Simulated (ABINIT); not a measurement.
# Zone-centre vibrations of LiBeH₃

LiBeH₃, cubic, space group Pm3̄m (No. 221); a = 3.121 Å. The modes were computed with LDA in ABINIT (a plane-wave cutoff of 1034 eV and 8 × 8 × 8 k-points), at the computed lattice constants. Each line is drawn with a width of 12 cm⁻¹, chosen for the plot; the lines are those of transverse modes, and the longitudinal ones of polar modes lie higher.

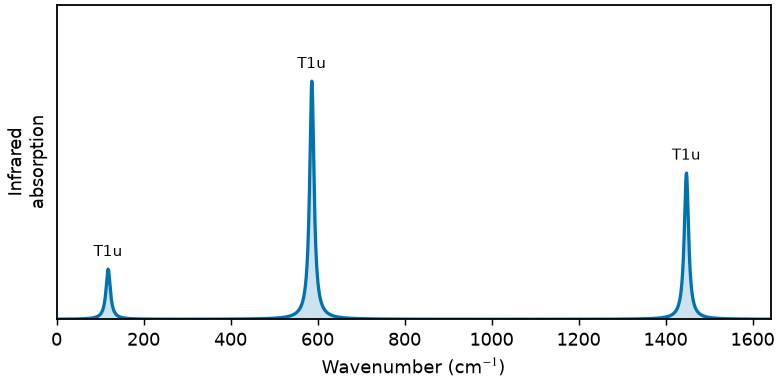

**At which wavenumber is the strongest infrared line?** 586.9 cm⁻¹.

**How many lines does the infrared spectrum show, counting those above 3 % of the strongest?** Three, although there are 12 optical modes at the zone centre.

| frequency (cm⁻¹) | modes | symmetry | infrared (strongest = 100) |
| --- | --- | --- | --- |
| 118.7 | 3 | T1u | 21 |
| 586.9 | 3 | T1u | 100 |
| 811.4 | 3 | T2u | 0 |
| 1448.1 | 3 | T1u | 62 |

This is a hypothetical crystal: its structure was drawn up for calculations, not measured.

Measured cost of this study's runs, whether or not they are used above (ABINIT, LDA, LiBeH3, 5 atoms, k-mesh 8×8×8, cutoff 38 Ha), on shared hosts:

| run | hardware | wall time |
| --- | --- | --- |
| single point | 2 MPI ranks of AMD EPYC 9R45 (Zen 5) | 4.4 s |
| zone-centre linear response | 2 MPI ranks of AMD EPYC 9R45 (Zen 5) | 2.6 min |
| zone-centre analysis | 1 thread of AMD EPYC 9R45 (Zen 5) | 0.84 s |

Each time is that of one step. Some steps read the files of earlier runs, which need not all be listed here.
